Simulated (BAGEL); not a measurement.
# doublet C2H5FMg+ at 5 levels

We compute a comparison of 5 runs (UHF/STO-3G, ROHF/6-31G*, UHF/6-31G*, ROHF/cc-pVDZ, UHF/cc-pVDZ) of doublet C2H5FMg+. 

The calculation is run with BAGEL 1.2.2.

## Step 1: The system as given

C2H5FMg+: 9 atoms, total charge +1, spin state doublet. As SMILES of the parent species, `C[CH2][Mg][F]`. The coordinates come from a PBE0-D4/def2-TZVP relaxation. That shape belongs to the parent species and isn't relaxed for this state.

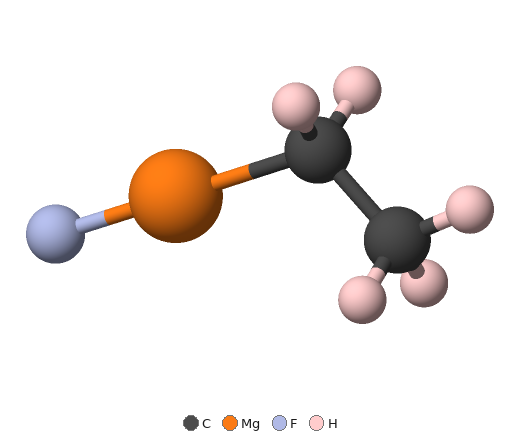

The structure, seen from a chosen angle (carbon dark grey, magnesium orange, fluorine light blue, hydrogen pink).

## Step 2: A single-point energy at UHF/STO-3G (density fitting with qzvpp-jkfit) (run 1)

job.json reads:

```json
{ "bagel" : [

{
  "title" : "molecule",
  "basis" : "sto-3g",
  "df_basis" : "qzvpp-jkfit",
  "angstrom" : true,
  "geometry" : [
    { "atom" : "C", "xyz" : [      -0.415400,       1.101400,       0.035400 ] },
    { "atom" : "C", "xyz" : [      -0.064600,      -0.289600,       0.567000 ] },
    { "atom" : "Mg", "xyz" : [       0.850900,      -1.598900,      -0.776100 ] },
    { "atom" : "F", "xyz" : [       1.623900,      -2.707800,      -1.904400 ] },
    { "atom" : "H", "xyz" : [      -1.108000,       1.056700,      -0.810300 ] },
    { "atom" : "H", "xyz" : [      -0.891500,       1.728500,       0.798400 ] },
    { "atom" : "H", "xyz" : [       0.468500,       1.645300,      -0.310400 ] },
    { "atom" : "H", "xyz" : [       0.593700,      -0.199100,       1.439600 ] },
    { "atom" : "H", "xyz" : [      -0.969100,      -0.782700,       0.943500 ] }
  ]
},

{
  "title" : "uhf",
  "charge" : 1,
  "nopen" : 1
},

{
  "title" : "print",
  "file" : "orbitals.molden",
  "orbitals" : true
}

]}
```

Command:

```
$ BAGEL_NUM_THREADS=1 BAGEL job.json > job.out
```

The log of the run:

```text
* using 1 threads per process

  ===============================================================
  ===============================================================

  *** Geometry ***

  { "atom" : "C", "xyz" : [     -0.784992,      2.081344,      0.066896 ] },
  { "atom" : "C", "xyz" : [     -0.122076,     -0.547265,      1.071475 ] },
  { "atom" : "Mg", "xyz" : [      1.607968,     -3.021483,     -1.466616 ] },
  { "atom" : "F", "xyz" : [      3.068726,     -5.117000,     -3.598794 ] },
  { "atom" : "H", "xyz" : [     -2.093817,      1.996874,     -1.531245 ] },
  { "atom" : "H", "xyz" : [     -1.684691,      3.266392,      1.508757 ] },
  { "atom" : "H", "xyz" : [      0.885337,      3.109166,     -0.586571 ] },
  { "atom" : "H", "xyz" : [      1.121930,     -0.376244,      2.720450 ] },
  { "atom" : "H", "xyz" : [     -1.831334,     -1.479089,      1.782957 ] },

  Number of auxiliary basis functions:      429

  Since a DF basis is specified, we compute 2- and 3-index integrals:
    o Being stored without compression. Storage requirement is 0.003 GB

  Number of basis functions:       29
  Number of electrons      :       38

    * METHOD: MOLECULE                             0.11

  *** Open-shell HF ***

  === Nuclear Repulsion ===
   128.3719551719

      * DIIS with orbital gradients will be used.

  === UHF iteration (sto-3g) ===
      0       -372.53112337          0.03996472           0.02
      1       -372.65954862          0.01964959           0.02
      2       -372.69095779          0.00770672           0.02
      3       -372.69663710          0.00195393           0.02
      4       -372.69833597          0.00048960           0.02
      5       -372.69852582          0.00016451           0.02
[... 23 lines of this table left out ...]
     29       -372.69898552          0.00000001           0.02
     30       -372.69898552          0.00000001           0.02
    * SCF iteration converged.

    * S^2 (UHF) is 0.8636

    * Permanent dipole moment:
           (    0.364514,    -0.237826,    -0.866156) a.u.

    * METHOD: UHF                                  0.77

    * METHOD: PRINT                                0.00

  ===============================================================
```

It took 1 s on 1 thread of Arm Neoverse V2, shared host.

## Step 3: A single-point energy at ROHF/6-31G(d) (density fitting with qzvpp-jkfit, spherical functions) (run 2)

job.json reads:

```json
{ "bagel": [

{
  "title": "molecule",
  "basis": "6-31gs.json",
  "df_basis": "qzvpp-jkfit",
  "angstrom": true,
  "geometry": [
    { "atom": "C", "xyz": [      -0.415400,       1.101400,       0.035400 ] },
    { "atom": "C", "xyz": [      -0.064600,      -0.289600,       0.567000 ] },
    { "atom": "Mg", "xyz": [       0.850900,      -1.598900,      -0.776100 ] },
    { "atom": "F", "xyz": [       1.623900,      -2.707800,      -1.904400 ] },
    { "atom": "H", "xyz": [      -1.108000,       1.056700,      -0.810300 ] },
    { "atom": "H", "xyz": [      -0.891500,       1.728500,       0.798400 ] },
    { "atom": "H", "xyz": [       0.468500,       1.645300,      -0.310400 ] },
    { "atom": "H", "xyz": [       0.593700,      -0.199100,       1.439600 ] },
    { "atom": "H", "xyz": [      -0.969100,      -0.782700,       0.943500 ] }
  ]
},

{
  "title": "rohf",
  "charge": 1,
  "nopen": 1
},

{
  "title": "print",
  "file": "orbitals.molden",
  "orbitals": true
}

]}
```

The basis set 6-31G* is read from a file made from the Basis Set Exchange's data (not shown).

Command:

```
$ BAGEL_NUM_THREADS=1 BAGEL job.json > job.out
```

The log of the run:

```text
* using 1 threads per process

  ===============================================================
  ===============================================================

  *** Geometry ***

  { "atom" : "C", "xyz" : [     -0.784992,      2.081344,      0.066896 ] },
  { "atom" : "C", "xyz" : [     -0.122076,     -0.547265,      1.071475 ] },
  { "atom" : "Mg", "xyz" : [      1.607968,     -3.021483,     -1.466616 ] },
  { "atom" : "F", "xyz" : [      3.068726,     -5.117000,     -3.598794 ] },
  { "atom" : "H", "xyz" : [     -2.093817,      1.996874,     -1.531245 ] },
  { "atom" : "H", "xyz" : [     -1.684691,      3.266392,      1.508757 ] },
  { "atom" : "H", "xyz" : [      0.885337,      3.109166,     -0.586571 ] },
  { "atom" : "H", "xyz" : [      1.121930,     -0.376244,      2.720450 ] },
  { "atom" : "H", "xyz" : [     -1.831334,     -1.479089,      1.782957 ] },

  Number of auxiliary basis functions:      429

  Since a DF basis is specified, we compute 2- and 3-index integrals:
    o Being stored without compression. Storage requirement is 0.017 GB

  Number of basis functions:       70
  Number of electrons      :       38

    * METHOD: MOLECULE                             0.15

  *** Open-shell HF ***

  === Nuclear Repulsion ===
   128.3719551719

      * DIIS with orbital gradients will be used.

  === ROHF iteration (6-31gs.json) ===
      0       -377.20591246          0.04389043           0.07
      1       -377.33340341          0.03093487           0.07
      2       -377.38380387          0.02032258           0.07
      3       -377.42214767          0.00198805           0.07
      4       -377.42365524          0.00083270           0.06
      5       -377.42406472          0.00032508           0.07
      6       -377.42416803          0.00010088           0.07
      7       -377.42420619          0.00005508           0.07
      8       -377.42421088          0.00002386           0.06
      9       -377.42421163          0.00001152           0.06
     10       -377.42421139          0.00000551           0.06
     11       -377.42421132          0.00000219           0.07
     12       -377.42421115          0.00000091           0.07
     13       -377.42421112          0.00000040           0.07
     14       -377.42421111          0.00000020           0.07
     15       -377.42421113          0.00000012           0.07
     16       -377.42421113          0.00000007           0.07
     17       -377.42421114          0.00000003           0.07
     18       -377.42421114          0.00000002           0.07
     19       -377.42421114          0.00000001           0.06
    * SCF iteration converged.

    * S^2 (ROHF) is 0.7500

    * Permanent dipole moment:
           (    1.132393,    -1.438200,    -1.871542) a.u.

    * METHOD: ROHF                                 1.43

    * METHOD: PRINT                                0.01

  ===============================================================
```

Wall time 1.7 s (1 thread of Arm Neoverse V2, shared host).

Runs 3 to 4 aren't shown in full; the table further down has their settings and results.

## Step 4: The energy at UHF/cc-pVDZ (density fitting with qzvpp-jkfit) (run 5)

job.json reads:

```json
{ "bagel" : [

{
  "title" : "molecule",
  "basis" : "cc-pvdz.json",
  "df_basis" : "qzvpp-jkfit",
  "angstrom" : true,
  "geometry" : [
    { "atom" : "C", "xyz" : [   -0.415400,    1.101400,    0.035400 ] },
    { "atom" : "C", "xyz" : [   -0.064600,   -0.289600,    0.567000 ] },
    { "atom" : "Mg", "xyz" : [    0.850900,   -1.598900,   -0.776100 ] },
    { "atom" : "F", "xyz" : [    1.623900,   -2.707800,   -1.904400 ] },
    { "atom" : "H", "xyz" : [   -1.108000,    1.056700,   -0.810300 ] },
    { "atom" : "H", "xyz" : [   -0.891500,    1.728500,    0.798400 ] },
    { "atom" : "H", "xyz" : [    0.468500,    1.645300,   -0.310400 ] },
    { "atom" : "H", "xyz" : [    0.593700,   -0.199100,    1.439600 ] },
    { "atom" : "H", "xyz" : [   -0.969100,   -0.782700,    0.943500 ] }
  ]
},
{ "title" : "uhf", "charge" : 1, "nopen" : 1 },
{ "title" : "print", "file" : "orbitals.molden", "orbitals" : true }

]}
```

The basis set cc-pVDZ is read from a file made from the Basis Set Exchange's data (not shown).

Command:

```
$ BAGEL_NUM_THREADS=1 BAGEL job.json > job.out
```

The log of the run:

```text
* using 1 threads per process

  ===============================================================
  ===============================================================

  *** Geometry ***

  { "atom" : "C", "xyz" : [     -0.784992,      2.081344,      0.066896 ] },
  { "atom" : "C", "xyz" : [     -0.122076,     -0.547265,      1.071475 ] },
  { "atom" : "Mg", "xyz" : [      1.607968,     -3.021483,     -1.466616 ] },
  { "atom" : "F", "xyz" : [      3.068726,     -5.117000,     -3.598794 ] },
  { "atom" : "H", "xyz" : [     -2.093817,      1.996874,     -1.531245 ] },
  { "atom" : "H", "xyz" : [     -1.684691,      3.266392,      1.508757 ] },
  { "atom" : "H", "xyz" : [      0.885337,      3.109166,     -0.586571 ] },
  { "atom" : "H", "xyz" : [      1.121930,     -0.376244,      2.720450 ] },
  { "atom" : "H", "xyz" : [     -1.831334,     -1.479089,      1.782957 ] },

  Number of auxiliary basis functions:      429

  Since a DF basis is specified, we compute 2- and 3-index integrals:
    o Being stored without compression. Storage requirement is 0.025 GB

  Number of basis functions:       85
  Number of electrons      :       38

    * METHOD: MOLECULE                             0.16

  *** Open-shell HF ***

  === Nuclear Repulsion ===
   128.3719551719

      * DIIS with orbital gradients will be used.

  === UHF iteration (cc-pvdz.json) ===
      0       -377.21307316          0.03115650           0.09
      1       -377.35869347          0.01996578           0.08
      2       -377.41088998          0.01234290           0.08
      3       -377.44949776          0.00171862           0.08
      4       -377.45111075          0.00072887           0.09
      5       -377.45143719          0.00033561           0.09
      6       -377.45156036          0.00010254           0.08
      7       -377.45157377          0.00005392           0.08
      8       -377.45157772          0.00002995           0.08
      9       -377.45157899          0.00001101           0.09
     10       -377.45157910          0.00000527           0.09
     11       -377.45157914          0.00000254           0.08
     12       -377.45157916          0.00000120           0.08
     13       -377.45157916          0.00000054           0.09
     14       -377.45157916          0.00000026           0.08
     15       -377.45157916          0.00000016           0.08
     16       -377.45157916          0.00000009           0.08
     17       -377.45157916          0.00000005           0.09
     18       -377.45157916          0.00000003           0.08
     19       -377.45157916          0.00000002           0.09
     20       -377.45157916          0.00000001           0.09
    * SCF iteration converged.

    * S^2 (UHF) is 0.7573

    * Permanent dipole moment:
           (    1.181189,    -1.529252,    -1.918031) a.u.

    * METHOD: UHF                                  1.90

    * METHOD: PRINT                                0.01

  ===============================================================
```

Wall time 2.2 s (1 thread of Arm Neoverse V2, shared host).

## Step 5: The series

| run | level | energy (Eh) | ⟨S²⟩ | wall time |
| --- | --- | --- | --- | --- |
| 1 | UHF/STO-3G (density fitting with qzvpp-jkfit) | -372.698986 | 0.864 | 1 s |
| 2 | ROHF/6-31G* (density fitting with qzvpp-jkfit, spherical functions) | -377.424211 | 0.750 | 1.7 s |
| 3 | UHF/6-31G* (density fitting with qzvpp-jkfit, spherical functions) | -377.426892 | 0.757 | 1.7 s |
| 4 | ROHF/cc-pVDZ (density fitting with qzvpp-jkfit) | -377.448706 | 0.750 | 2.2 s |
| 5 | UHF/cc-pVDZ (density fitting with qzvpp-jkfit) | -377.451579 | 0.757 | 2.2 s |

## Step 6: Results

```
           quantity          value
run 5: total energy  -377.45158 Eh
        run 5: ⟨S²⟩          0.757
```

**Reading.** In run 1 the basis is minimal, so the values are rough. Spin contamination of the reference: run 1 ⟨S²⟩ = 0.86. All runs together took 8.9 s, the longest 2.2 s.
